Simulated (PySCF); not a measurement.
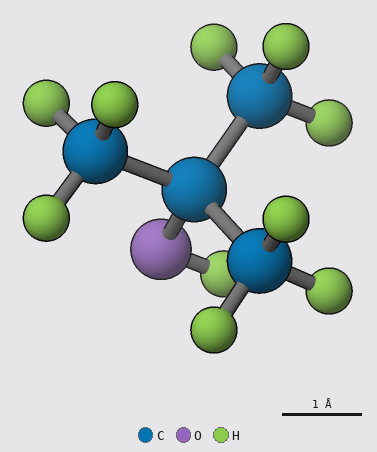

Starting structure of C4H10O. The picture is a ball-and-stick view, seen at a tilt.

The start comes from MMFF94s.

Theory: PBE0-D3(BJ)/def2-SVP geometry optimisation, gas phase (PySCF 2.14.0, density-fitted response routines).

```xyz
15

C    -0.1781   -1.3728   -0.4096
C    -0.0925    0.0141    0.2259
C    -0.6007    1.0869   -0.7363
C     1.3393    0.3179    0.6616
O    -0.9106    0.0290    1.3964
H     0.4477   -1.4456   -1.3051
H     0.1376   -2.1465    0.2995
H    -1.2106   -1.6121   -0.6887
H    -0.5875    2.0743   -0.2610
H     0.0050    1.1313   -1.6473
H    -1.6413    0.8951   -1.0217
H     2.0283    0.3233   -0.1894
H     1.6914   -0.4229    1.3886
H     1.3968    1.2920    1.1609
H    -1.8247   -0.1639    1.1260
```

Where does the relaxation end?

The atom that moves furthest after the best rigid fit is H15 (0.056 Å). Largest moves by element: H 0.056 Å, O 0.039 Å, C 0.017 Å. Some distances before and after: C2–O5 1.428 → 1.419 Å, O5–H15 0.973 → 0.963 Å, C1–H6 1.095 → 1.101 Å, C2–C4 1.527 → 1.522 Å. Among the angles between lasting bonds that change: C4–C2–O5 107.5° → 105.3°. After 7 geometry steps the energy has fallen by 0.030 eV. The largest force component goes from 0.51 to 0.0061 eV/Å. The run took of the order of 70 core-seconds on a shared host.

History of the run:

```tsv
step	E − E(0), eV	largest force component, eV/Å
0	0.0000	0.5068
1	0.0023	0.2111
2	-0.0090	0.1324
3	-0.0169	0.1510
4	-0.0267	0.1335
5	-0.0290	0.0753
6	-0.0298	0.0117
7	-0.0298	0.0061
```

Final geometry:

```xyz
15

C    -0.1800   -1.3722   -0.4135
C    -0.0986    0.0133    0.2249
C    -0.5998    1.0832   -0.7433
C     1.3243    0.3172    0.6703
O    -0.8763    0.0390    1.4114
H     0.4479   -1.4432   -1.3148
H     0.1481   -2.1388    0.3041
H    -1.2167   -1.6031   -0.7107
H    -0.5699    2.0722   -0.2624
H     0.0090    1.1199   -1.6597
H    -1.6416    0.8803   -1.0434
H     2.0126    0.3383   -0.1873
H     1.6695   -0.4474    1.3817
H     1.3596    1.2931    1.1764
H    -1.7880   -0.1518    1.1661
```

The end point in the same view:

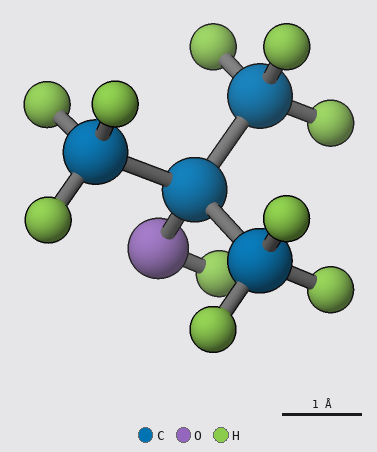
